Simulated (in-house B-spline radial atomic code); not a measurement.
The Am⁶⁰⁺ ion in the configuration [Ar] 3d10 4s2 4p5 (high spin). The calculation used an in-house B-spline radial code at this level: scalar-relativistic (spin-free one-electron X2C) Hartree-Fock, spin-polarised, average of configuration, Fermi nucleus, basis-set limit. Radial functions and radii carry no picture-change correction.

```
Z = 95
electrons = 35.0
configuration = [Ar] 3d10 4s2 4p5
hamiltonian = x2c
method = hf
spin_polarised = True
nucleus = fermi
rms_radius = 5.9048
mass_number = 243
atomic_mass = 243.061379889
speed_of_light = 137.035999084
```

Wanted: the number of electrons inside radius r (solid) and the radial density 4πr²ρ (dashed).

The count levels off at 35 electrons. Half of them lie within 0.116 bohr, 90 % within 0.295 bohr and 99 % within 0.446 bohr. The radial density has minima at 0.016 and 0.072 bohr, where the count stands at 2.0 and 10.8; these part the shells that the density resolves.

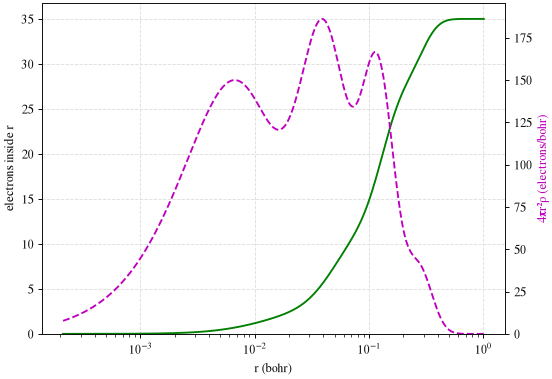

The run behind this took 0.3 s of wall time on one thread (processor not recorded).
